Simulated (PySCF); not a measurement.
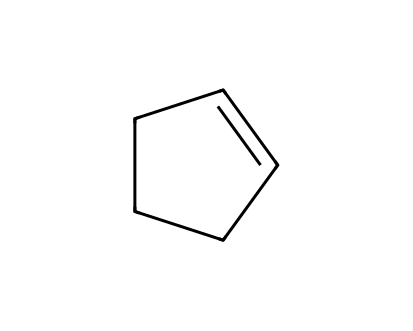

Structural formula above. The computed structure is the end point of a PBE0-D3(BJ)/def2-SVP optimisation. No frequency run is at hand to confirm it as a minimum.

Describe the 3D structure.

The molecule is C5H8. SMILES: `C1=CCCC1`. Independent rings (smallest set): 1 of 5 members. Among its groups: alkene. The point group is Cs. Coordination: 2 C trigonal planar; 3 C tetrahedral.

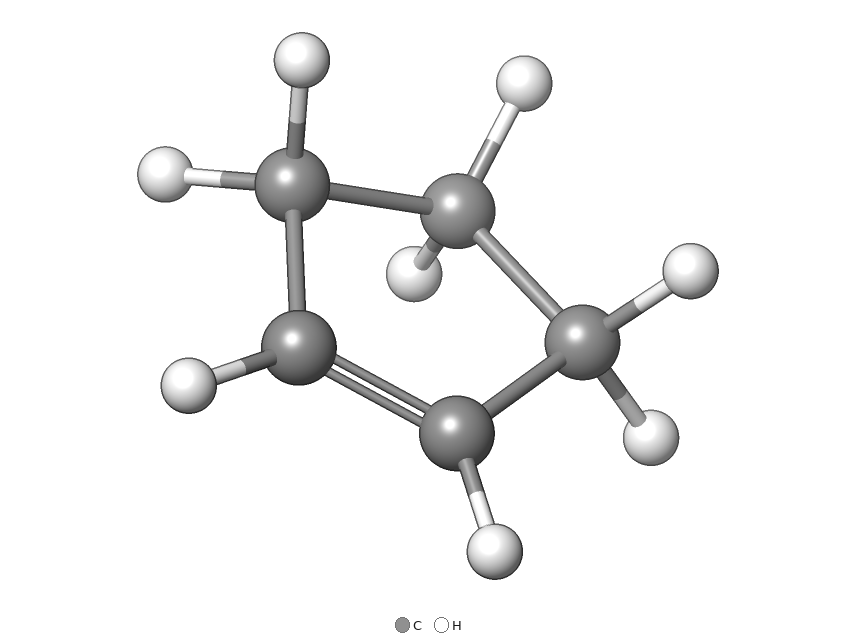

The PBE0-D3(BJ)/def2-SVP geometry optimisation behind this (13 atoms in its input) needed 14 s of wall time on one thread (processor not recorded).
